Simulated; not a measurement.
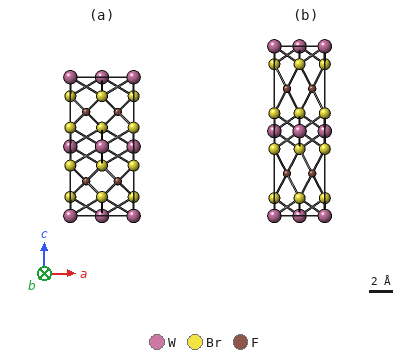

The structure of a crystal of WBr₂F₂ (a generated structure, set up in Fmmm) (coarse preliminary run) before (left) and after (right) a relaxation, at one scale.

Style: ball-and-stick. Shown: the conventional cell (4 times the calculation's cell), along the b axis. Lengths and directions refer to the drawn axes.

All numbers below come from an electronic-structure code, DFT PBE, scalar-relativistic, plane waves, PAW.

Input
```yaml
crystal:
  lattice:
    - [0.0, 2.8503938, 6.18818643]
    - [2.8215031, 0.0, 6.18818643]
    - [2.8215031, 2.8503938, 0.0]
  atoms:
    - { symbol: W, position: [0.0, 0.0, 0.0] }
    - { symbol: Br, position: [0.36320001, 0.36320001, 0.63679999] }
    - { symbol: Br, position: [0.63679999, 0.63679999, 0.36320001] }
    - { symbol: F, position: [0.75, 0.75, 0.75] }
    - { symbol: F, position: [0.25, 0.25, 0.25] }
basis:
  ecutwfc: 420
kpoints:
  mp_grid: { grid: [4, 4, 4] }
hamiltonian:
  xc: pbe
scf:
  occupations: { method: gaussian, width: 0.1 }
  lower_state_search: "off"
output:
  forces: true
  stress: true
  eigenvalues: true
  populations: true
magnetization:
  spin_polarized: true
relax:
  adjacent_minimum: "off"
  f_tol: 0.04
  max_steps: 70
  cell: { stress_tol: 0.4 }
```

Run as
```bash
dft run input.yaml --threads 1 --pin off --max-ram 2560MiB --backend cpu --events-out ev --progress --plain --runs-dir out
```

Question: Describe what moved and what it gained.

Answer: Over 11 accepted moves (13 points after the start) the energy falls by 678 meV per atom. The largest force component goes from 2.6 to 0.0059 eV/Å. Pressure: −6.49 GPa at the start and 0.09 GPa at the end. The SCF was repeated twice at an unchanged geometry on a basis and grid sized afresh for the cell, which shifted the energy by 18.2 meV per atom at most. The largest moves relative to the cell, 0.48 Å, are those of Br2 and Br3. Br3 goes along −c. F and W stay in place. Cell: a 5.643 → 4.502 Å (−20.2 %), b 5.701 → 4.501 Å (−21.1 %), c 12.376 → 15.132 Å (+22.3 %). Volume −23.0 %. Among the contacts that change: W1–W1 4.011 → 3.183 Å, Br2–Br2 4.011 → 3.183 Å, W1–Br2 3.315 → 2.756 Å, W1–Br2 (another image) 3.291 → 2.756 Å. Bond angles that change, for instance: W1–Br2–W1 118.6° → 109.5°, W1–Br2–W1 118.1° → 109.5°, W1–Br2–W1 74.8° → 70.5°. The space group (tolerance 0.01 Å) goes from Fmmm (No. 69) to I4/mmm (No. 139). Cost: 2.5 min on 1 thread of AMD EPYC 7R43 64-Core Processor (Zen 3), on a shared host, peak memory 0.48 GiB.

Limits of the set-up: the k-point mesh is coarse for a cell with partly filled bands.
